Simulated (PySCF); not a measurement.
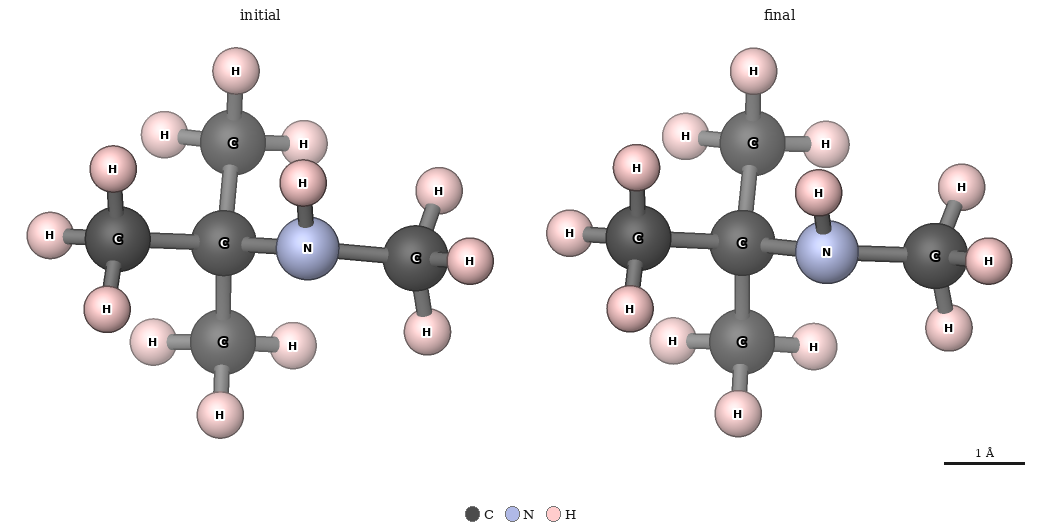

The structure of C5H13N before (left) and after (right) a relaxation, at one scale.

A ball-and-stick model, seen at a tilt.

The start comes from MMFF94s.

The calculation used PySCF, PBE0-D3(BJ)/def2-SVP geometry optimisation, gas phase. 

Question: What changed between the two?

Answer: After 7 geometry steps the energy has fallen by 0.057 eV. The largest force component goes from 0.75 to 0.018 eV/Å. An H atom moves most after the best rigid fit: 0.14 Å. Largest moves by element: H 0.14 Å, N 0.06 Å, C 0.03 Å. Near-neighbour distances that change, for instance: C–H 1.093 → 1.111 Å, C–N 1.455 → 1.441 Å, C–N 1.475 → 1.463 Å, C–C 1.537 → 1.529 Å. Among the angles between lasting bonds that change: N–C–H 112.3° → 115.8°, N–C–C 112.0° → 109.3°, C–N–C 116.0° → 118.3°.

The PBE0-D3(BJ)/def2-SVP geometry optimisation behind this (19 atoms in its input) needed 2 min of wall time on one thread (processor not recorded).
